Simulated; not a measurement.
# Where the states of glassy 58SiO₂-11Na₂O-13BaO-18CaO (mol %) lie

Glassy 58SiO₂-11Na₂O-13BaO-18CaO (mol %). The cell has 102 atoms. It was melted and quenched with a classical force field, then relaxed with the functional used here. Computed with LDA (a plane-wave cutoff of 420 eV and the Γ point alone). The curves show what each element contributes.

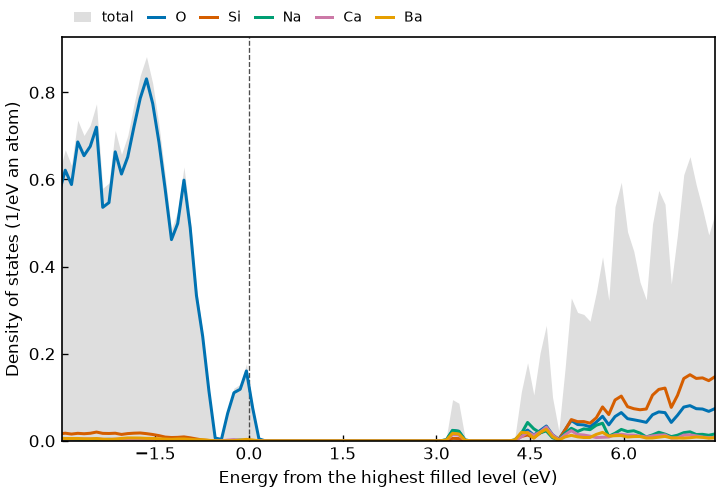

Filled and empty levels are 3.3 eV apart. Only the Γ point was run; other k-points may narrow this a little. The uppermost 1.5 eV of filled states are almost all O p. Above the gap the curves fall short of the total, since atomic orbitals describe the empty states only in part. The lone peak at 3.3 eV is a single level: the Γ point catches only the bottom of that band, and more k-points would fill the empty stretch above it. Gaps from LDA are as a rule too small. Another cell of the same composition would give somewhat different levels, above all at the edges of the gap, where single levels can stand apart from the rest.

Measured cost: 35 s on 4 threads of Arm Neoverse V1, shared host (SCF and DOS, LDA, Ba5Na8Ca7Si22O60, 102 atoms, k-mesh 1×1×1, cutoff 420 eV).
